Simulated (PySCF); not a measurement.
## Electronic structure of CH$_{7}$B$_{2}$Si (charge +1) in real space

```xyz
11

C    -1.1580    0.0316   -0.0446
B     0.1401    0.5767   -0.4492
B    -0.9804   -0.1222   -1.6709
Si   -2.6178    0.8955   -0.7391
H     1.2613    0.8203   -0.1534
H    -1.2802   -0.7406    0.7170
H    -0.8375   -1.0692   -2.3775
H     0.0574    0.7074   -1.8225
H    -2.6360    2.3685   -0.8255
H    -3.8742    0.1258   -0.7962
H    -1.8746    0.6504   -2.2556
```

Geometry: PBE0-D3(BJ)/pcseg-1.

All numbers below come from Gaussian-basis quantum chemistry of an isolated molecule with PySCF, energy and nuclear gradient, functional PBE0 in PySCF.

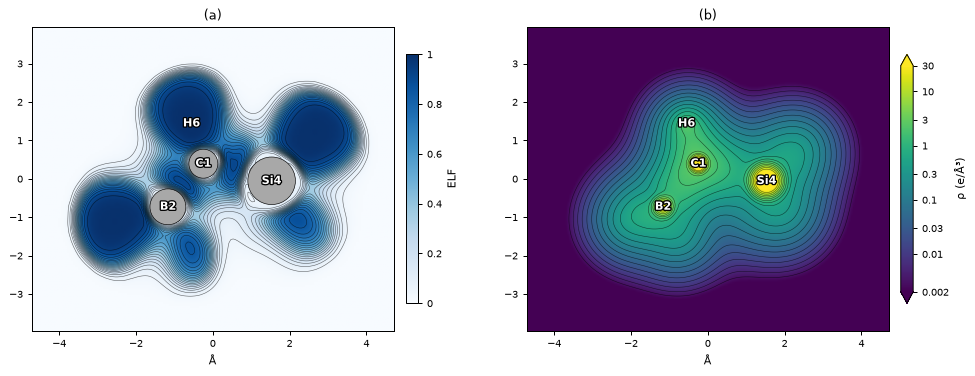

Figure 1. (a) electron localisation function; (b) total electron density on the plane of atoms Si4, C1 and H6. Grey discs cover the atomic cores in the ELF map.

### Read the bonding off the picture.

The section cuts through C, B, Si and H sites. C–B (1.46 Å): the density is about 1.6 e/Å³ at the midpoint; the ELF peaks at about 0.95 between the atoms: localised, covalent bonding. C–Si (1.83 Å): ρ at the midpoint is about 0.95 e/Å³; the ELF peaks at about 0.90 between the atoms: a covalent bond. C–H (1.09 Å): the density is about 2 e/Å³ at the midpoint; the ELF climbs to about 1 towards the hydrogen, as it does in any bond to H: a covalent bond by its length.

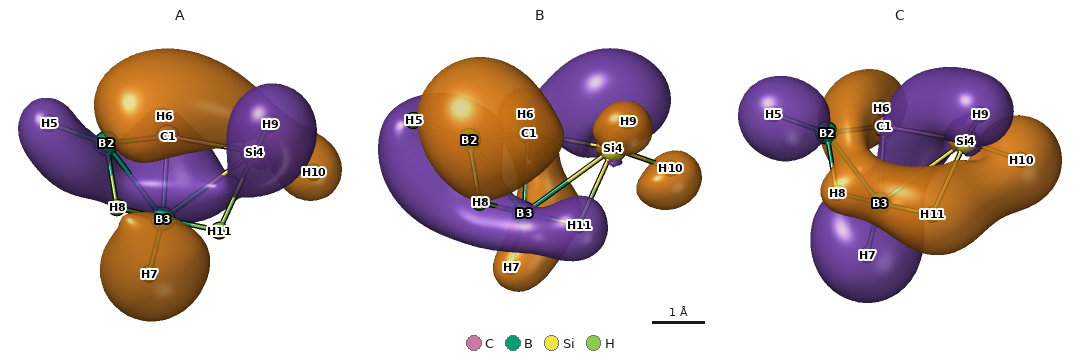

Figure 2. Three frontier orbitals at ±0.08 Å⁻³ᐟ² (orange and purple are the two phases), in no order.

### Which picture is the HOMO−1, the HOMO and the LUMO?

C is the HOMO−1 (−15.23 eV). It lies mainly on B3 (about 20 %), Si4 (about 20 %), C1 (about 15 %), H7 (about 15 %), H11 (about 5 %) and B2 (about 5 %). A is the HOMO (−14.21 eV). By Hirshfeld shares it lies mainly on C1 (about 35 %), B3 (about 15 %), B2 (about 15 %), Si4 (about 10 %) and H7 (about 10 %). B is the LUMO (−7.46 eV). It lies mainly on B2 (about 45 %), Si4 (about 15 %), C1 (about 10 %) and B3 (about 10 %).

### What is the HOMO–LUMO gap?

6.75 eV between the orbital energies.

The PySCF run behind this (11 atoms in its input) needed 35 s on 2 threads of Intel Xeon Platinum 8259CL (Skylake/Cascade Lake). The host was shared, so the time is rough.
